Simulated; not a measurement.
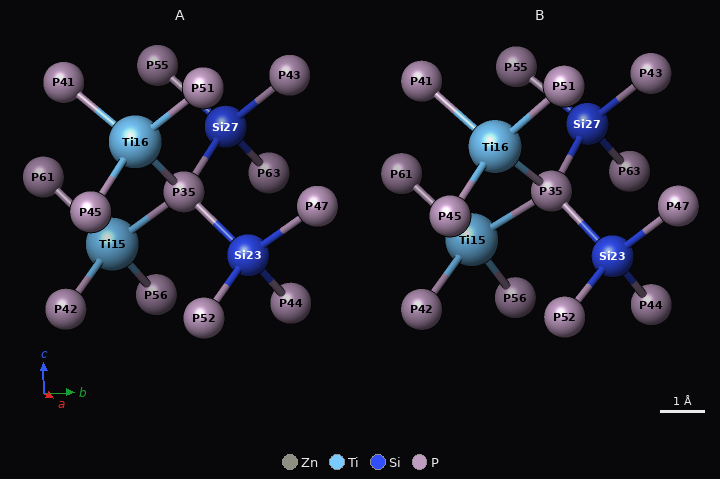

Two geometries of a defect cell of composition Zn$_{14}$Ti$_{2}$Si$_{16}$P$_{32}$, drawn at one scale. One is the start of a relaxation, the other its converged end. The picture is a ball-and-stick view of the atoms within 4.2 Å of the atom that moves most (axes of the cell of the calculation, reduced to other axes (origin shifted)), seen slightly off an axis. Lengths and directions refer to the drawn axes.

Computed with DFT, PBEsol, PAW, plane waves. Set-up: plane-wave cutoff 420 eV; k-point mesh 1 × 1 × 1; mesh shifted by (0.25, 0.25, 0.25); collinear spin; atoms relaxed in a fixed cell; force threshold 0.03 eV/Å; at most 80 steps.

**Which of the two is the end point?**

Structure B is the relaxed one. After 3 geometry steps the energy has fallen by 0.797 eV per cell of the calculation. The largest force component goes from 1.1 to 0.016 eV/Å. P35 moves most: 0.18 Å along +b. Largest moves by element: P 0.18 Å, Ti 0.12 Å, Si 0.11 Å, Zn 0.07 Å. The lattice vectors keep their values. Among the contacts that change: Ti16–P51 2.328 → 2.431 Å, Ti16–P41 2.300 → 2.402 Å, Ti15–P42 2.307 → 2.406 Å, Ti15–P56 2.317 → 2.415 Å. Among the angles between lasting bonds that change: Ti15–P35–Ti16 105.4° → 95.6°, Si23–P35–Si27 112.4° → 118.1°, P42–Ti15–P56 108.4° → 103.2°.

The PBEsol relaxation behind this (64 atoms in its input) took 14 s (wall time) on one NVIDIA GB300 GPU, with 8 threads of Arm Neoverse V2. Command: `dft run in.yaml --threads 8 --pin off --max-ram 118750MiB --runs-dir r --events-out ev --progress --plain --backend cuda --devices 0,`. The host was shared, so the time is rough. The program was a development build.
